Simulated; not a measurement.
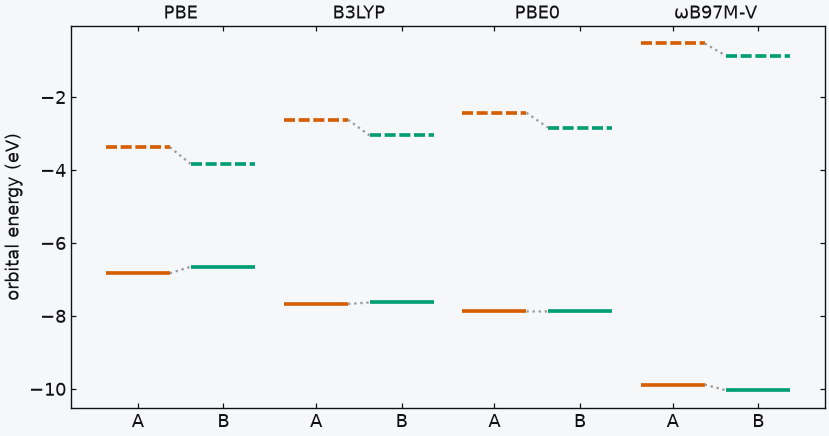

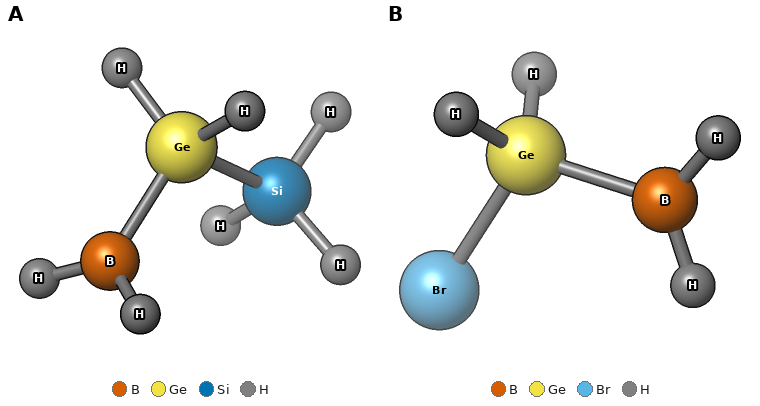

One change: A, BGeSiH₇ (SMILES [BH2][GeH2][SiH3]), becomes B, BGeH₄Br (SMILES [BH2][GeH2][Br]). SiH₃ on Ge is replaced by Br. HOMO (solid) and LUMO (dashed) computed in def2-TZVPP at PBE0-D4/def2-TZVP geometries, both minima by their frequencies, gas phase.

Q: What does the change do to HOMO and LUMO?

A: PBE: the HOMO rises by 0.18 eV, the LUMO falls by 0.47 eV, and the separation goes from 3.46 to 2.80 eV. B3LYP: the HOMO rises by 0.04 eV, the LUMO falls by 0.43 eV, and the separation goes from 5.05 to 4.58 eV. PBE0: the HOMO hardly moves, the LUMO falls by 0.41 eV, and the separation goes from 5.45 to 5.04 eV. ωB97M-V: the HOMO falls by 0.16 eV, the LUMO falls by 0.34 eV, and the separation goes from 9.35 to 9.17 eV.

Q: Do the functionals agree on the effect?

A: Not on every direction; the HOMO shift lies between −0.16 and 0.18 eV and the LUMO shift between −0.47 and −0.34 eV, while the separations themselves differ by up to 6.4 eV between functionals.
